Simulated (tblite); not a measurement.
# Run report: C₅H₇F₂NOSi, geometry relaxation

C₅H₇F₂NOSi, computed with GFN2-xTB geometry optimisation, gas phase (tblite 0.8.0).

It belongs to a series of runs on one base structure; here: constitutional isomer.

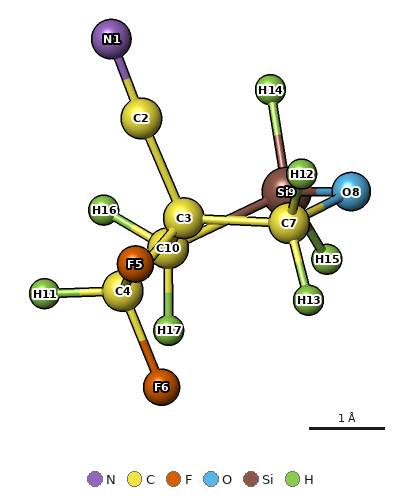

The structure as given in the input (ball-and-stick view, seen at a tilt; atoms are numbered from 1 in the order of the input).

Input
```
{"job": {"kind": "relax", "xc": "GFN2-xTB", "basis": "xTB"}, "charge": 0, "multiplicity": 1}
N      0.116200     2.852800    -0.466400
C     -0.101100     1.740100    -0.273400
C     -0.330200     0.313300     0.007500
C     -1.835100     0.096600    -0.148800
F     -2.470400     0.893100     0.787600
F     -2.138600    -1.230500     0.160300
C      0.097700    -0.045500     1.351400
O      1.423600    -0.361800     1.421600
Si     2.000800    -0.696100    -0.157800
C      0.335100    -0.546900    -1.022300
H     -2.159300     0.267200    -1.179800
H     -0.080600     0.822900     2.021300
H     -0.585700    -0.841600     1.787200
H      2.919500     0.349200    -0.590100
H      2.491500    -2.049200    -0.341700
H      0.455700    -0.011200    -1.960400
H     -0.145900    -1.540500    -1.107300
```

The first line tells a small driver script what to run in tblite; the rest is the geometry in Å.

Launched with:
```bash
OMP_NUM_THREADS=1 python <driver script> task.json out
```

Log
```
step      E/eV     max force
  0    -883.06358    3.419
  1    -883.38056    2.402
  2    -883.32883    5.570
  3    -883.49758    0.641
  4    -883.53947    0.707
  5    -883.59149    1.010
  6    -883.61466    0.497
  7    -883.63025    0.268
  8    -883.64419    0.532
  9    -883.65510    0.467
 10    -883.66182    0.212
 11    -883.66588    0.177
 12    -883.66852    0.231
 13    -883.67030    0.184
 14    -883.67155    0.109
 15    -883.67254    0.079
 16    -883.67348    0.113
 17    -883.67428    0.097
 18    -883.67485    0.051
 19    -883.67527    0.050
 20    -883.67563    0.061
 21    -883.67592    0.051
 22    -883.67615    0.032
 23    -883.67634    0.035
 24    -883.67660    0.056
 25    -883.67696    0.070
 26    -883.67740    0.061
 27    -883.67779    0.046
 28    -883.67808    0.048
 29    -883.67837    0.052
 30    -883.67873    0.045
 31    -883.67918    0.055
 32    -883.67963    0.053
 33    -883.67995    0.046
 34    -883.68012    0.041
 35    -883.68024    0.029
 36    -883.68035    0.024
 37    -883.68048    0.028
 38    -883.68059    0.026
 39    -883.68069    0.030
 40    -883.68079    0.029
 41    -883.68087    0.023
 42    -883.68095    0.019
 43    -883.68100    0.019
 44    -883.68104    0.018
 45    -883.68107    0.014
 46    -883.68109    0.011
 47    -883.68111    0.009
```

Trajectory as extended XYZ (Å, eV, eV/Å), 6 of the 48 frames kept, from step=0 to step=47
```
17
Properties=species:S:1:pos:R:3:forces:R:3 step=0 energy=-883.06358
N     0.1162    2.8528   -0.4664   -0.2510  -1.0850   0.1300
C    -0.1011    1.7401   -0.2734    0.3820   0.4100   0.0230
C    -0.3302    0.3133    0.0075   -1.8790   1.1800  -2.2670
C    -1.8351    0.0966   -0.1488   -0.2960  -0.4340   1.2310
F    -2.4704    0.8931    0.7876   -0.1230  -0.8010  -1.0110
F    -2.1386   -1.2305    0.1603   -0.0440   1.3060  -0.2300
C     0.0977   -0.0455    1.3514   -1.0590   0.1500   3.2470
O     1.4236   -0.3618    1.4216    1.3660  -0.8920  -1.9360
Si    2.0008   -0.6961   -0.1578    0.5510  -0.0650   1.3890
C     0.3351   -0.5469   -1.0223    1.0750  -0.4880  -0.2600
H    -2.1593    0.2672   -1.1798   -0.4590   0.2470   0.2130
H    -0.0806    0.8229    2.0213    0.1400  -0.1110   0.0260
H    -0.5857   -0.8416    1.7872    0.9150   0.2590  -0.4690
H     2.9195    0.3492   -0.5901   -0.0150   0.0360   0.1430
H     2.4915   -2.0492   -0.3417    0.0860  -0.0910   0.2460
H     0.4557   -0.0112   -1.9604   -0.4620  -0.3810  -0.2160
H    -0.1459   -1.5405   -1.1073    0.0730   0.7590  -0.2600
17
Properties=species:S:1:pos:R:3:forces:R:3 step=9 energy=-883.65510
N     0.1271    2.8358   -0.4719   -0.0460  -0.3560   0.0320
C    -0.1059    1.7313   -0.2798    0.0180   0.4650  -0.0440
C    -0.3873    0.3385   -0.0278   -0.0590  -0.0950   0.0410
C    -1.8977    0.1013   -0.1474   -0.0520   0.0370  -0.0450
F    -2.5947    0.8584    0.7303    0.0160   0.0060   0.0460
F    -2.1934   -1.1861    0.1558   -0.0350   0.0490  -0.0770
C     0.1090   -0.0241    1.4002    0.0940  -0.0580  -0.1700
O     1.4556   -0.4089    1.3564   -0.0230   0.0740  -0.1680
Si    2.0624   -0.7173   -0.1340    0.0870   0.0030  -0.0780
C     0.3896   -0.5228   -1.0316   -0.0460  -0.0310   0.0350
H    -2.2889    0.3167   -1.1578    0.0560  -0.0550   0.0850
H    -0.0091    0.8255    2.0800    0.0820  -0.0030  -0.0110
H    -0.4770   -0.8621    1.7824   -0.0720  -0.0810   0.0480
H     2.9606    0.3649   -0.5450   -0.0020  -0.1560   0.0960
H     2.5414   -2.0945   -0.2567   -0.0120   0.1970   0.1350
H     0.4199   -0.0676   -2.0178    0.0240   0.1290   0.0310
H    -0.1188   -1.4770   -1.1463   -0.0300  -0.1240   0.0440
17
Properties=species:S:1:pos:R:3:forces:R:3 step=19 energy=-883.67527
N     0.1300    2.8239   -0.4812    0.0050   0.0310  -0.0170
C    -0.1208    1.7284   -0.2787   -0.0240  -0.0220   0.0100
C    -0.4025    0.3315   -0.0264    0.0410  -0.0010  -0.0070
C    -1.9129    0.1031   -0.1458    0.0250   0.0150   0.0170
F    -2.5966    0.8571    0.7448   -0.0210  -0.0040   0.0090
F    -2.2239   -1.1841    0.1367   -0.0100   0.0100  -0.0240
C     0.1132   -0.0319    1.3899   -0.0020  -0.0070   0.0010
O     1.4599   -0.3947    1.3285    0.0070   0.0230   0.0010
Si    2.0656   -0.7091   -0.1562    0.0020  -0.0020   0.0100
C     0.3767   -0.5215   -1.0359    0.0440  -0.0180  -0.0140
H    -2.2943    0.3297   -1.1542   -0.0210   0.0100   0.0260
H     0.0131    0.8178    2.0736   -0.0340  -0.0230  -0.0040
H    -0.4667   -0.8756    1.7804    0.0080   0.0050   0.0180
H     3.0076    0.3398   -0.5296   -0.0160  -0.0350  -0.0120
H     2.5637   -2.0756   -0.1973   -0.0090   0.0210   0.0070
H     0.4031   -0.0421   -2.0118   -0.0100  -0.0070   0.0000
H    -0.1222   -1.4846   -1.1477    0.0140   0.0030  -0.0190
17
Properties=species:S:1:pos:R:3:forces:R:3 step=28 energy=-883.67808
N     0.1193    2.8204   -0.4951    0.0130   0.0170   0.0010
C    -0.1213    1.7248   -0.2808   -0.0330  -0.0200  -0.0120
C    -0.4032    0.3272   -0.0272    0.0240  -0.0010  -0.0110
C    -1.9149    0.1094   -0.1416    0.0070  -0.0050   0.0050
F    -2.5882    0.8481    0.7703   -0.0070  -0.0120   0.0090
F    -2.2302   -1.1818    0.1146   -0.0120  -0.0070  -0.0070
C     0.1095   -0.0337    1.3898    0.0130   0.0040   0.0040
O     1.4651   -0.3624    1.3288    0.0190   0.0100   0.0030
Si    2.0661   -0.7091   -0.1512    0.0100   0.0030   0.0020
C     0.3805   -0.5220   -1.0383    0.0310  -0.0220  -0.0030
H    -2.3054    0.3601   -1.1400   -0.0130   0.0100  -0.0010
H    -0.0175    0.8102    2.0759    0.0030  -0.0050   0.0020
H    -0.4510   -0.8906    1.7816    0.0010   0.0030  -0.0420
H     3.0212    0.3150   -0.5502   -0.0030   0.0140   0.0030
H     2.5640   -2.0757   -0.1717   -0.0270  -0.0050   0.0080
H     0.4061   -0.0390   -2.0129    0.0140   0.0040   0.0170
H    -0.1070   -1.4890   -1.1631   -0.0390   0.0140   0.0240
17
Properties=species:S:1:pos:R:3:forces:R:3 step=38 energy=-883.68059
N     0.1111    2.8213   -0.5098    0.0090   0.0120  -0.0030
C    -0.1257    1.7257   -0.2911   -0.0190  -0.0140   0.0030
C    -0.4024    0.3284   -0.0313    0.0140   0.0020  -0.0120
C    -1.9165    0.1117   -0.1370    0.0140   0.0080  -0.0030
F    -2.5761    0.8252    0.8052   -0.0080  -0.0170   0.0010
F    -2.2361   -1.1854    0.0827    0.0230   0.0100   0.0070
C     0.1125   -0.0307    1.3840   -0.0070   0.0020   0.0150
O     1.4777   -0.3169    1.3283    0.0030   0.0020   0.0010
Si    2.0699   -0.7092   -0.1437   -0.0200  -0.0010  -0.0130
C     0.3852   -0.5254   -1.0348    0.0080  -0.0100  -0.0170
H    -2.3192    0.3945   -1.1218   -0.0050   0.0070  -0.0090
H    -0.0435    0.7979    2.0813   -0.0050   0.0050   0.0090
H    -0.4278   -0.9100    1.7525    0.0010  -0.0030   0.0000
H     3.0295    0.3006   -0.5645    0.0120   0.0030   0.0070
H     2.5412   -2.0855   -0.1398   -0.0040  -0.0090   0.0010
H     0.4254   -0.0434   -2.0090   -0.0150   0.0060  -0.0030
H    -0.1125   -1.4867   -1.1622   -0.0020  -0.0030   0.0140
17
Properties=species:S:1:pos:R:3:forces:R:3 step=47 energy=-883.68111
N     0.1118    2.8246   -0.5135    0.0030   0.0030  -0.0010
C    -0.1255    1.7293   -0.2936   -0.0010   0.0010   0.0030
C    -0.4010    0.3324   -0.0327    0.0020   0.0010  -0.0010
C    -1.9140    0.1125   -0.1371    0.0030   0.0010   0.0000
F    -2.5759    0.8132    0.8129   -0.0040  -0.0070   0.0010
F    -2.2234   -1.1884    0.0741   -0.0060   0.0030  -0.0040
C     0.1130   -0.0286    1.3826   -0.0020   0.0010   0.0060
O     1.4799   -0.3057    1.3260    0.0010   0.0010   0.0040
Si    2.0685   -0.7095   -0.1446   -0.0050   0.0020  -0.0020
C     0.3840   -0.5246   -1.0360    0.0010   0.0000  -0.0010
H    -2.3210    0.4023   -1.1184   -0.0030  -0.0060   0.0000
H    -0.0503    0.7948    2.0845    0.0030   0.0090   0.0000
H    -0.4220   -0.9134    1.7456   -0.0030  -0.0030  -0.0010
H     3.0356    0.2952   -0.5597    0.0080  -0.0020  -0.0040
H     2.5303   -2.0895   -0.1330   -0.0020  -0.0030  -0.0060
H     0.4182   -0.0461   -2.0123    0.0010   0.0000   0.0010
H    -0.1151   -1.4863   -1.1558    0.0040   0.0000   0.0030
```

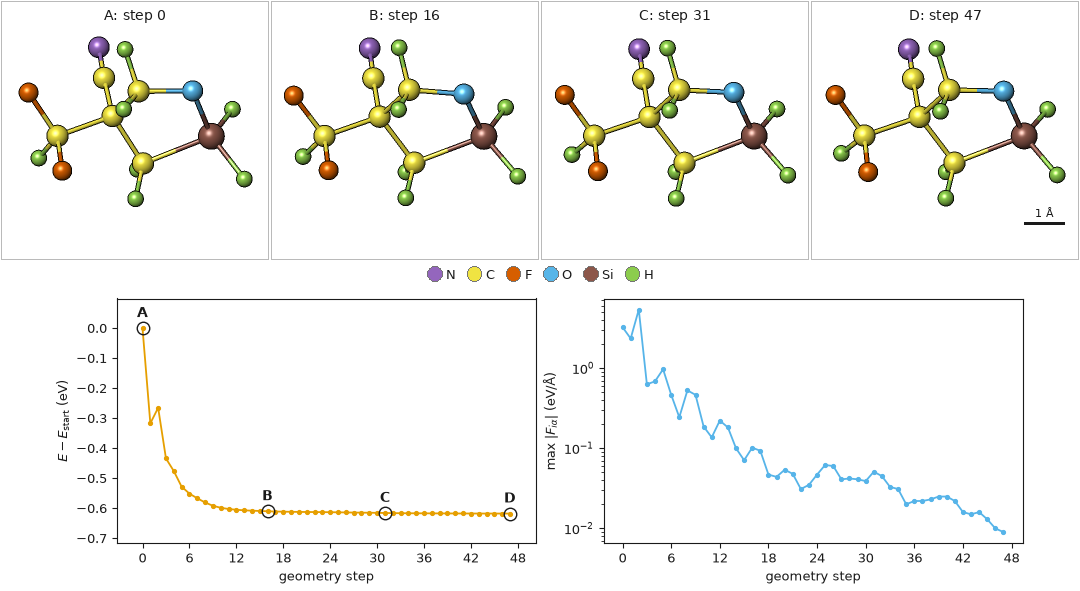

Frames of the relaxation (ball-and-stick view, seen at a tilt) above the curves, on which the letters mark them (steps are counted from 0).

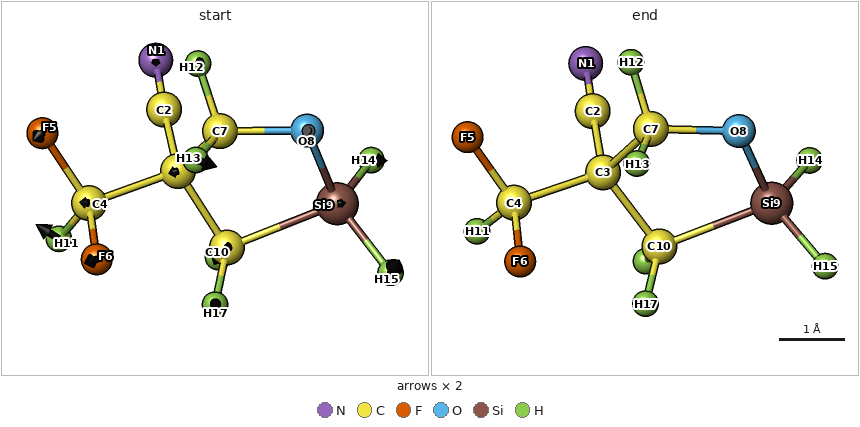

Before (left) and after (right) the relaxation, at one scale (ball-and-stick view, seen at a tilt). The black arrows give the displacements, magnified 2 times. The largest moves after the best rigid fit, 0.22 Å, are those of H11 and H15. Largest moves by element: H 0.22 Å, F 0.13 Å, O 0.12 Å, C 0.08 Å, Si 0.07 Å, N 0.05 Å. Among the contacts that change: C3–C7 1.455 → 1.548 Å, O8–Si9 1.714 → 1.635 Å, C4–F6 1.396 → 1.354 Å, C7–H13 1.136 → 1.096 Å. Among the angles that change: H16–C10–H17 115.1° → 107.7°, C7–O8–Si9 109.0° → 116.0°, F5–C4–H11 114.3° → 108.0°. Over 47 geometry steps the energy falls by 0.618 eV. The largest force component goes from 3.2 to 0.009 eV/Å. (Atoms are counted from 1 in the order of the input.)

Results in brief

- outcome: converged
- total energy: −883.6811 eV
- hardware: 1 CPU thread, shared host
- peak memory: 0.18 GiB

Run time: the GFN2-xTB geometry optimisation behind this (17 atoms in its input) took 0.38 s on one thread of Arm Neoverse V1. The machine was shared with other jobs.
